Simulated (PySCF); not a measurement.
**C4H5F3O: NMR shielding calculation**

- system: C4H5F3O
- method: GIAO BHandHLYP/Sadlej pVTZ NMR shielding, non-relativistic, IEF-PCM acetone (PySCF 2.14.0)

The geometry comes from this level: GFN2-xTB. It belongs to a series of runs on one base structure; here: solvent acetone; BHandHLYP/Sadlej pVTZ; aux def2-universal-jkfit. Figures and captions count atoms from 1; the log counts them from 0 in places.

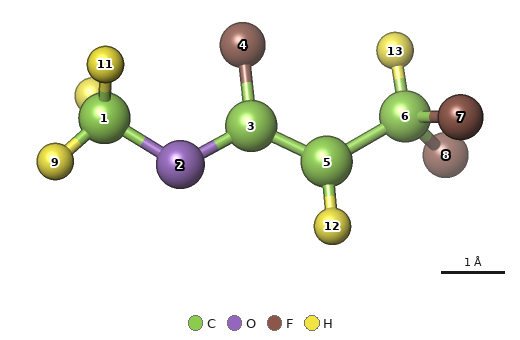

The input geometry (ball-and-stick view, seen at a tilt; atoms are numbered from 1 in the order of the input). Bond lengths as drawn: C–C 1.33 to 1.49 Å, C–F 1.35 to 1.36 Å, C–H 1.08 to 1.10 Å and C–O 1.32 to 1.42 Å.

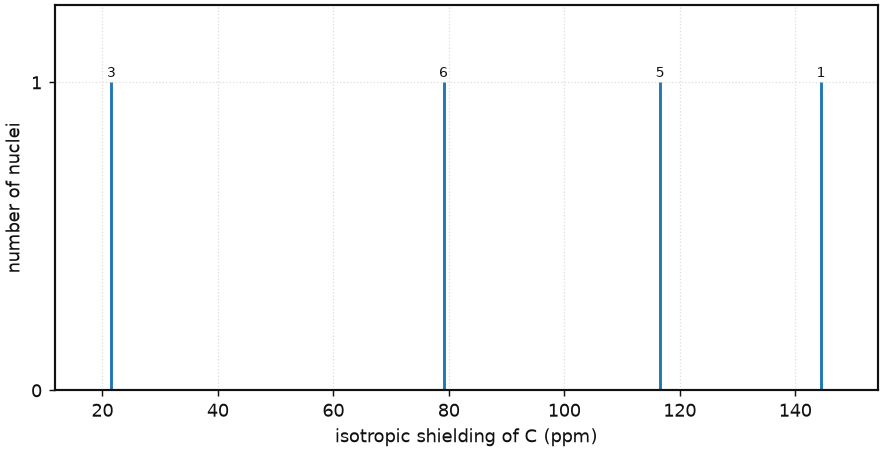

Isotropic shieldings of the carbon nuclei in this fixed geometry, labelled by atom number; shielding grows to the right, so chemical shift grows to the left. The least shielded is C3 (21.6 ppm), the most shielded C1 (144.5 ppm).

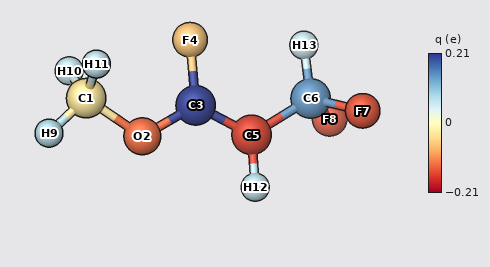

Hirshfeld charges, as the colour of each atom (ball-and-stick view, seen at a tilt; atoms are numbered from 1 in the order of the input). By element: C −0.15 to +0.20, O −0.12, F −0.14 to −0.06 and H +0.06 to +0.07 e.

The input that produced these results follows, with the program's output.

Input:
```
{"job": {"kind": "nmr", "xc": "BHandHLYP", "basis": "Sadlej pVTZ", "solvent": "acetone", "pop": true, "scf": {"aux": "def2-universal-jkfit"}}, "charge": 0, "multiplicity": 1}
C      2.467279    -0.336789    -0.369280
O      1.286038     0.410808    -0.628628
C      0.159359     0.017276    -0.055305
F      0.270910    -1.076303     0.724072
C     -1.015107     0.623414    -0.207695
C     -2.264167     0.152672     0.452314
F     -2.799664     1.128170     1.234549
F     -3.223610    -0.134702    -0.468295
H      3.253565     0.159590    -0.932138
H      2.361304    -1.369572    -0.709429
H      2.710792    -0.329590     0.695706
H     -1.087161     1.495785    -0.832932
H     -2.123925    -0.740272     1.079332
```

The first line tells a small driver script what to run in PySCF; the rest is the geometry in Å.

Command:
```bash
OMP_NUM_THREADS=1 python <driver script> task.json out
```

Log:
```
final grid: 117712 points
cycle   1  E = -529.9132645624  dE =  1.412e+00  |g| = 9.167e-01  |ddm| = 1.766e+01
cycle   2  E = -529.9096950375  dE =  3.570e-03  |g| = 9.877e-01  |ddm| = 5.040e+00
cycle   3  E = -530.0726423564  dE = -1.629e-01  |g| = 6.248e-02  |ddm| = 2.849e+00
cycle   4  E = -530.0732745730  dE = -6.322e-04  |g| = 3.142e-02  |ddm| = 2.641e-01
cycle   5  E = -530.0734963362  dE = -2.218e-04  |g| = 9.081e-03  |ddm| = 1.190e-01
cycle   6  E = -530.0735138446  dE = -1.751e-05  |g| = 2.100e-03  |ddm| = 2.277e-02
cycle   7  E = -530.0735151017  dE = -1.257e-06  |g| = 7.775e-04  |ddm| = 9.010e-03
cycle   8  E = -530.0735152611  dE = -1.594e-07  |g| = 3.211e-04  |ddm| = 3.146e-03
cycle   9  E = -530.0735152860  dE = -2.499e-08  |g| = 8.417e-05  |ddm| = 8.984e-04
cycle  10  E = -530.0735152884  dE = -2.313e-09  |g| = 2.784e-05  |ddm| = 3.512e-04
cycle  11  E = -530.0735152886  dE = -2.117e-10  |g| = 5.941e-06  |ddm| = 1.849e-04
converged SCF energy = -530.0735152886

GIAO shielding tensors (ppm)
atom      isotropic    diamagn.    paramagn.     s11        s22        s33       span
  0 C      144.470     163.347     -18.877    113.734    118.774    200.902     87.167
  1 O      250.433     336.946     -86.514    175.571    258.956    316.772    141.201
  2 C       21.554     275.496    -253.942    -72.539     67.619     69.584    142.123
  3 F      301.687     464.393    -162.706    225.358    330.657    349.047    123.689
  4 C      116.608     210.842     -94.233     57.069    134.885    157.872    100.803
  5 C       79.078     277.218    -198.140     57.176     81.601     98.457     41.281
  6 F      320.042     451.505    -131.463    203.563    358.640    397.924    194.361
  7 F      319.849     451.513    -131.664    203.335    358.608    397.603    194.268
  8 H       28.024      30.229      -2.205     24.550     25.878     33.644      9.093
  9 H       27.887      21.629       6.258     24.185     25.871     33.604      9.419
 10 H       27.888      21.625       6.263     24.187     25.871     33.606      9.419
 11 H       27.560      43.856     -16.296     25.243     27.307     30.130      4.888
 12 H       25.122      38.559     -13.437     23.328     24.943     27.094      3.766
```

Summary:

- outcome: converged
- total energy: −530.073515 hartree
- HOMO: −8.28 eV
- LUMO: 0.34 eV
- dipole moment: 5.25 D
- isotropic shielding, C: 21.6 to 144.5 ppm
- isotropic shielding, O: 250.4 ppm
- isotropic shielding, F: 301.7 to 320.0 ppm
- isotropic shielding, H: 25.1 to 28.0 ppm
- hardware: 1 CPU thread, shared host
- wall time: 65 s
- peak memory: 0.98 GiB

Notes:

Settings chosen away from the usual ones: solvent acetone; BHandHLYP/Sadlej pVTZ; aux def2-universal-jkfit.

Hardware: one thread of Intel Xeon Platinum 8259CL. The machine was shared with other jobs.
